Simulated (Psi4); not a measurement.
# Single-point calculation, with input and output: ZnF2

ZnF2, computed with wB97M-V/cc-pVTZ, RKS (Psi4 1.11).

The geometry comes from this level: PBE0-D4/def2-TZVP.

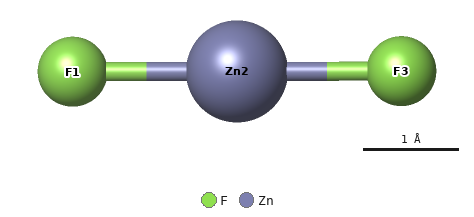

Figure 1. The structure (ball-and-stick view, seen at a tilt; atoms are numbered from 1 in the order of the input). Sticks mark near contacts. Bond lengths as drawn: F–Zn 1.73 Å.

**The input (input.dat)**
```
memory 1600 mb

molecule m {
  0 1
  F     -2.65487623     1.36646096    -1.31789500
  Zn    -0.00699199    -0.04119603    -0.00850377
  F      2.64127020    -1.44771918     1.30145438
  units bohr
  symmetry c1
}

set {
  basis                cc-pVTZ
  puream               true
  scf_type             pk
  dft_radial_points    99
  dft_spherical_points 590
  d_convergence        1e-08
  e_convergence        1e-08
}

E, wfn = energy('wb97m-v', return_wfn=True)
print_variables()
```

Command:
```bash
psi4 -i input.dat -o output.dat -n 1
```

**Output**
```
Psi4 1.11 release

   => Loading Basis Set <=

    Name: CC-PVTZ
    Role: ORBITAL
    Keyword: BASIS

         ---------------------------------------------------------
                                   SCF
                              RKS Reference
                        1 Threads,   1525 MiB Core
         ---------------------------------------------------------

  ==> Geometry <==

    Molecular point group: c1
    Full point group: Cs

    Geometry (in Bohr), charge = 0, multiplicity = 1:

       Center              X                  Y                   Z               Mass
    ------------   -----------------  -----------------  -----------------  -----------------
         F           -2.934814883172     1.447138907140     0.000000000000    18.998403162730
         ZN          -0.000116508810    -0.000217301488    -0.000000000000    63.929142010000
         F            2.935206932347    -1.446407693177    -0.000000000000    18.998403162730

  Running in c1 symmetry.

  Rotational constants: A = 5780995.41882  B =      0.14797  C =      0.14797 [cm^-1]
  Rotational constants: A = 173309882629.59839  B =   4435.90368  C =   4435.90357 [MHz]
  Nuclear repulsion =  177.402342575628154

  Charge       = 0
  Multiplicity = 1
  Electrons    = 48
  Nalpha       = 24
  Nbeta        = 24

  ==> Algorithm <==

  SCF Algorithm Type is PK.
  DIIS enabled.
  MOM disabled.
  Fractional occupation disabled.
  Guess Type is SAD.
  Energy threshold   = 1.00e-08
  Density threshold  = 1.00e-08
  Integral threshold = 1.00e-12

  ==> Primary Basis <==

  Basis Set: CC-PVTZ
    Blend: CC-PVTZ
    Number of shells: 40
    Number of basis functions: 128
    Number of Cartesian functions: 154
    Spherical Harmonics?: true
    Max angular momentum: 4

  ==> DFT Potential <==

   => LibXC <=

    Version 7.1.2

   => Composite Functional: WB97M-V <=

    wB97M-V Hyb-GGA Exchange-Correlation Functional

    Deriv               =              1
    GGA                 =           TRUE
    Meta                =           TRUE

    Exchange Hybrid     =           TRUE
    MP2 Hybrid          =          FALSE

   => Exchange-Correlation Functionals <=

    1.0000   wB97M-V exchange-correlation functional

   => Exact (HF) Exchange <=

    0.8500            HF,LR [omega = 0.3000]
    0.1500               HF

   => LibXC Density Thresholds  <==

    XC_HYB_MGGA_XC_WB97M_V:  1.00E-13

   => VV10 Non-Local Parameters <=

    VV10 B              =     6.0000E+00
    VV10 C              =     1.0000E-02

   => Molecular Quadrature <=

    Radial Scheme          =       TREUTLER
    Pruning Scheme         =           NONE
    Nuclear Scheme         =       TREUTLER

    Blocking Scheme        =         OCTREE
    BS radius alpha        =              1
    Pruning alpha          =              1
    Radial Points          =             99
    Spherical Points       =            590
    Total Points           =         169232
    Total Blocks           =           1301
    Max Points             =            256
    Max Functions          =            128
    Weights Tolerance      =       1.00E-15

  ==> Integral Setup <==

  Using in-core PK algorithm.
   Calculation information:
      Number of atoms:                   3
      Number of AO shells:              40
      Number of primitives:            268
      Number of atomic orbitals:       154
      Number of basis functions:       128

      Integral cutoff                 1.00e-12
      Number of threads:                 1

  Performing in-core PK
  Using 102254688 doubles for integral storage.
  We computed 302475 shell quartets total.
  Whereas there are 336610 unique shell quartets.

  Computing range-separated integrals for PK
  We computed 302475 wK shell quartets total.
  Whereas there are 336610 wK unique shell quartets.

  ==> DiskJK: Disk-Based J/K Matrices <==

    J tasked:                  Yes
    K tasked:                  Yes
    wK tasked:                 Yes
    Omega:               3.000E-01
    Memory [MiB]:             1029
    Schwarz Cutoff:          1E-12

  Cached 10.1% of DFT collocation blocks in 0.108 [GiB].

  Minimum eigenvalue in the overlap matrix is 5.0102936365E-04.
  Reciprocal condition number of the overlap matrix is 1.3001808535E-04.
    Using symmetric orthogonalization.

  ==> Pre-Iterations <==

  SCF Guess: Superposition of Atomic Densities via on-the-fly atomic UHF (no occupation information).

   -------------------------
    Irrep   Nso     Nmo
   -------------------------
     A        128     128
   -------------------------
    Total     128     128
   -------------------------

  ==> Iterations <==

                        Total Energy        Delta E     RMS |[F,P]|

   @RKS iter SAD: -1975.49081256427758   -1.97549e+03   0.00000e+00
   @RKS iter   1: -1976.76238705270703   -1.27157e+00   3.32991e-02 DIIS/ADIIS
   @RKS iter   2: -1934.52190074442183    4.22405e+01   7.23342e-02 DIIS/ADIIS
   @RKS iter   3: -1978.85298980545485   -4.43311e+01   1.28784e-02 DIIS/ADIIS
   @RKS iter   4: -1979.10817251653179   -2.55183e-01   1.06763e-03 DIIS/ADIIS
   @RKS iter   5: -1979.11123701615679   -3.06450e-03   8.51820e-04 DIIS/ADIIS
   @RKS iter   6: -1979.11384314576776   -2.60613e-03   1.05825e-04 DIIS/ADIIS
   @RKS iter   7: -1979.11391412878538   -7.09830e-05   6.29572e-05 DIIS
   @RKS iter   8: -1979.11392630958335   -1.21808e-05   1.28770e-05 DIIS
   @RKS iter   9: -1979.11392785616363   -1.54658e-06   1.78745e-06 DIIS
   @RKS iter  10: -1979.11392789898605   -4.28224e-08   4.52902e-07 DIIS
   @RKS iter  11: -1979.11392790036371   -1.37766e-09   1.01088e-07 DIIS
   @RKS iter  12: -1979.11392790038940   -2.56932e-11   3.50387e-08 DIIS
   @RKS iter  13: -1979.11392790039281   -3.41061e-12   3.08468e-09 DIIS
  Energy and wave function converged.

  ==> Post-Iterations <==

   Electrons on quadrature grid:
      Ntotal   =   47.9999996343 ; deviation = -3.657e-07

    Orbital Energies [Eh]
    ---------------------

    Doubly Occupied:

       1A   -347.869600     2A    -42.526189     3A    -37.397680
       4A    -37.397680     5A    -37.391720     6A    -24.852800
       7A    -24.852795     8A     -5.052280     9A     -3.413088
      10A     -3.413088    11A     -3.405986    12A     -1.257584
      13A     -1.247895    14A     -0.683734    15A     -0.675738
      16A     -0.675738    17A     -0.668772    18A     -0.668772
      19A     -0.515602    20A     -0.513246    21A     -0.497988
      22A     -0.497988    23A     -0.472021    24A     -0.472021

    Virtual:

      25A     -0.008770    26A      0.041178    27A      0.041178
      28A      0.107578    29A      0.134532    30A      0.208839
      31A      0.208839    32A      0.403573    33A      0.583334
      34A      0.583335    35A      0.590582    36A      0.677955
      37A      0.677955    38A      0.794275    39A      0.943447
      40A      0.943447    41A      0.948604    42A      0.958827
      43A      0.958827    44A      0.976058    45A      0.976058
      46A      1.000254    47A      1.151331    48A      1.726023
      49A      1.799663    50A      2.093324    51A      2.093344
      52A      2.095258    53A      2.095258    54A      2.117420
      55A      2.117439    56A      2.366509    57A      2.366509
      58A      2.485011    59A      2.551797    60A      2.657209
      61A      2.657210    62A      2.752856    63A      2.752856
      64A      3.346889    65A      4.053343    66A      4.053343
      67A      4.062964    68A      4.062965    69A      4.134446
      70A      4.134446    71A      4.222899    72A      4.351501
      73A      4.351501    74A      4.385166    75A      4.498264
      76A      4.744609    77A      4.744609    78A      4.790351
      79A      4.790351    80A      5.113218    81A      5.253869
      82A      7.022225    83A      7.022318    84A      7.028218
      85A      7.028313    86A      7.028505    87A      7.028505
      88A      7.042327    89A      7.042327    90A      7.042333
      91A      7.042333    92A      7.044465    93A      7.044465
      94A      7.099536    95A      7.111676    96A      8.424290
      97A      8.424306    98A      8.438686    99A      8.438702
     100A      8.479784   101A      8.479784   102A      8.595484
     103A      8.595484   104A      8.675061   105A      8.833559
     106A     10.117669   107A     10.117669   108A     10.259627
     109A     10.259627   110A     10.885099   111A     10.968105
     112A     11.151131   113A     15.467660   114A     15.467660
     115A     15.474413   116A     15.474413   117A     15.514427
     118A     15.514427   119A     15.731135   120A     16.195623
     121A     16.195623   122A     16.200353   123A     16.200353
     124A     16.202880   125A     16.202882   126A     16.206200
     127A     16.206200   128A     16.225651

    Final Occupation by Irrep:
              A
    DOCC [    24 ]
    NA   [    24 ]
    NB   [    24 ]

  @RKS Final Energy: -1979.11392790039281

   => Energetics <=

    Nuclear Repulsion Energy =            177.4023425756281540
    One-Electron Energy =               -3115.5286253113781640
    Two-Electron Energy =                1030.9054208057202686
    DFT Exchange-Correlation Energy =     -72.0959997008239526
    Empirical Dispersion Energy =           0.0000000000000000
    VV10 Nonlocal Energy =                  0.2029337304609813
    Total Energy =                      -1979.1139279003928095

Computation Completed

Properties will be evaluated at   0.000000,   0.000000,   0.000000 [a0]

Properties computed using the SCF density matrix

 Multipole Moments:

 ------------------------------------------------------------------------------------
     Multipole            Electronic (a.u.)      Nuclear  (a.u.)        Total (a.u.)
 ------------------------------------------------------------------------------------

 L = 1.  Multiply by 2.5417464519 to convert [e a0] to [Debye]
 Dipole X            :         -0.0003627            0.0000332           -0.0003295
 Dipole Y            :         -0.0006478            0.0000619           -0.0005859
 Dipole Z            :          0.0000000            0.0000000            0.0000000
 Magnitude           :                                                    0.0006722

 ------------------------------------------------------------------------------------

	total time  =        132 seconds =       2.20 minutes

  Variable Map:
  ----------------------------------------------------------------------------
  "CURRENT ENERGY"              =>   -1979.113927900393
  "CURRENT REFERENCE ENERGY"    =>   -1979.113927900393
  "DD SOLVATION ENERGY"         =>       0.000000000000
  "DFT FUNCTIONAL TOTAL ENERGY" =>   -1979.113927900393
  "DFT TOTAL ENERGY"            =>   -1979.113927900393
  "DFT VV10 ENERGY"             =>       0.202933730461
  "DFT XC ENERGY"               =>     -72.095999700824
  "GRID ELECTRONS ALPHA"        =>      23.999999817150
  "GRID ELECTRONS BETA"         =>      23.999999817150
  "GRID ELECTRONS TOTAL"        =>      47.999999634299
  "NUCLEAR REPULSION ENERGY"    =>     177.402342575628
  "ONE-ELECTRON ENERGY"         =>   -3115.528625311378
  "PCM POLARIZATION ENERGY"     =>       0.000000000000
  "PE ENERGY"                   =>       0.000000000000
  "SCF ITERATION ENERGY"        =>   -1979.113927900393
  "SCF ITERATIONS"              =>      13.000000000000
  "SCF TOTAL ENERGY"            =>   -1979.113927900393
  "TWO-ELECTRON ENERGY"         =>    1030.905420805720
  "XC GRID RADIAL POINTS"       =>      99.000000000000
  "XC GRID SPHERICAL POINTS"    =>     590.000000000000
  "XC GRID TOTAL POINTS"        =>  169232.000000000000

  Array Variable Map:
  ----------------------------------------------------------------------------
  "CURRENT DIPOLE"              =>      -0.000329472743 ... 0.000000000000 1 by 3
  "SCF DIPOLE"                  =>      -0.000329472743 ... 0.000000000000 1 by 3
  "SCF TOTAL ENERGIES"          =>   -1975.490812564278 ... -1979.113927900393 1 by 14

    Psi4 run time: 0:02:12.11
```

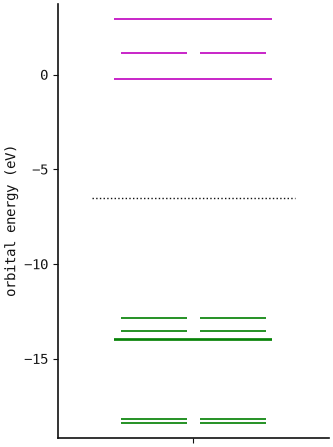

Figure 2. Orbital energies near the frontier; the dotted line parts filled from empty levels, and levels within 0.02 eV of each other stand side by side. Highest filled −12.84 eV, lowest empty −0.24 eV, 12.60 eV apart.

**Summary**

| quantity | value |
| --- | --- |
| outcome | converged |
| total energy | −1979.113928 hartree |
| basis functions | 128 |
| HOMO | −12.84 eV |
| LUMO | −0.24 eV |
| dipole moment | 0.00 D |
| hardware | 1 thread of AMD EPYC (Zen 5), 16 GiB of memory available, shared host |
| wall time | 2.2 min |
| peak memory | 2.1 GiB |
